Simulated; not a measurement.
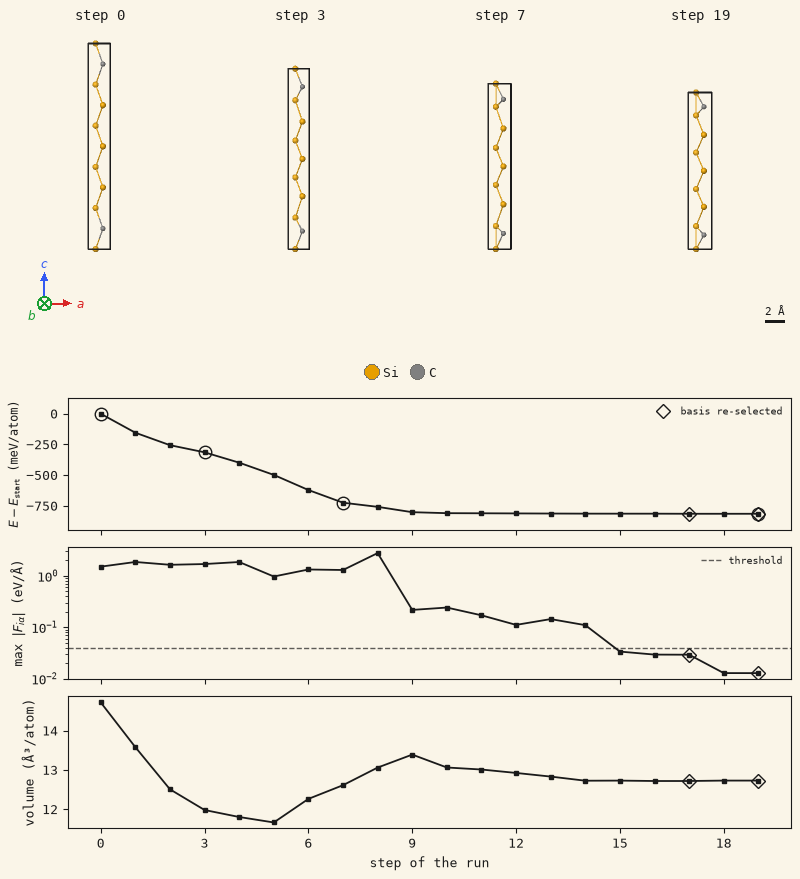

Frames of a relaxation of solid Si$_{4}$C (a generated structure, set up in P-6m2) (coarse preliminary run), marked on the history of the run. The picture is a ball-and-stick view of the cell of the calculation, seen along the b axis.

Theory: DFT PBE, scalar-relativistic, plane waves, PAW.

Input file:
```yaml
crystal:
  lattice:
    - [2.7564211, 0.0, 0.0]
    - [-1.37821055, 2.38713069, 0.0]
    - [0.0, 0.0, 22.37049985]
  atoms:
    - { symbol: Si, position: [0.33333333, 0.66666667, 0.0] }
    - { symbol: Si, position: [0.33333333, 0.66666667, 0.2] }
    - { symbol: Si, position: [0.33333333, 0.66666667, 0.4] }
    - { symbol: Si, position: [0.33333333, 0.66666667, 0.6] }
    - { symbol: Si, position: [0.33333333, 0.66666667, 0.8] }
    - { symbol: Si, position: [0.66666667, 0.33333333, 0.3] }
    - { symbol: Si, position: [0.66666667, 0.33333333, 0.5] }
    - { symbol: Si, position: [0.66666667, 0.33333333, 0.7] }
    - { symbol: C, position: [0.66666667, 0.33333333, 0.1] }
    - { symbol: C, position: [0.66666667, 0.33333333, 0.9] }
basis:
  ecutwfc: 420
kpoints:
  mp_grid: { grid: [6, 6, 1] }
hamiltonian:
  xc: pbe
scf:
  occupations: { method: gaussian, width: 0.1 }
  lower_state_search: "off"
output:
  forces: true
  stress: true
  eigenvalues: true
relax:
  adjacent_minimum: "off"
  f_tol: 0.04
  max_steps: 70
  cell: { stress_tol: 0.4 }
```

Run as
```bash
dft run input.yaml --threads 1 --pin off --max-ram 2560MiB --backend cpu --events-out ev --progress --plain --runs-dir out
```

What happens along the run?

Answer. The largest moves relative to the cell, 0.91 Å, are those of Si2 and Si5. Si5 goes along +c. Largest moves by element: Si 0.91 Å, C 0.16 Å. The drawn cell changes as follows: a = b 2.756 → 2.938 Å (+6.6 %), c 22.370 → 17.034 Å (−23.9 %); the volume changes by −13.5 %. Near-neighbour distances that change, for instance: Si1–Si2 4.474 → 2.494 Å, Si2–C9 2.745 → 1.945 Å, Si1–C10 2.745 → 2.292 Å, Si1–Si1 2.756 → 2.938 Å. Bond angles that change, for instance: Si6–Si3–Si7 109.1° → 98.2°, Si3–Si7–Si4 109.1° → 98.9°, Si3–Si6–Si3 60.3° → 69.7°. The space group stays P-6m2 (No. 187). After 17 accepted moves (19 points after the start) the energy has fallen by 814 meV per atom. The largest force component goes from 1.5 to 0.013 eV/Å. Pressure: −9.63 GPa at the start and 0.05 GPa at the end. At 2 points the geometry stayed and the basis and grid were re-selected for the new cell (energy shift of 0.8 meV per atom at most each time). Cost: 43 s on 1 thread of Intel(R) Xeon(R) Platinum 8488C (Sapphire Rapids), with other jobs on the host, peak memory 0.41 GiB. Energy changes below include the shifts from bases selected anew. From step 0 to 3: Si atoms move most (0.50 Å), volume −18.6 %, energy −314 meV per atom. From step 3 to 7: Si atoms move most (0.63 Å), volume +5.3 %, energy −410 meV per atom. From step 7 to 19: Si atoms move most (0.11 Å), volume +0.9 %, energy −90.1 meV per atom.

```csv
step,"E − E(0), meV/atom","largest force component, eV/Å","pressure, GPa","volume, Å³/atom",note
0,0.00,1.5171,-9.63,14.720,
1,-154.36,1.8705,-6.34,13.581,
2,-255.75,1.6487,1.02,12.509,
3,-313.84,1.7051,6.41,11.983,
4,-398.08,1.8682,9.90,11.805,
5,-497.71,0.9751,13.84,11.666,
6,-620.73,1.3354,7.41,12.266,
7,-723.94,1.3057,7.15,12.614,
8,-757.59,2.7855,2.88,13.062,
9,-801.15,0.2181,-4.16,13.392,
10,-809.12,0.2426,-0.44,13.064,
11,-810.02,0.1713,-0.28,13.013,
12,-811.13,0.1115,-0.16,12.926,
13,-812.13,0.1446,-0.11,12.833,
14,-812.96,0.1102,0.03,12.728,
15,-813.18,0.0337,-0.16,12.731,
16,-813.24,0.0294,0.10,12.720,
17,-814.01,0.0293,0.17,12.720,"same geometry, new basis"
18,-814.06,0.0129,0.05,12.731,
19,-814.07,0.0128,0.05,12.731,"same geometry, new basis"
```

Limits of the set-up: the k-point mesh may be coarse for a cell with partly filled bands.
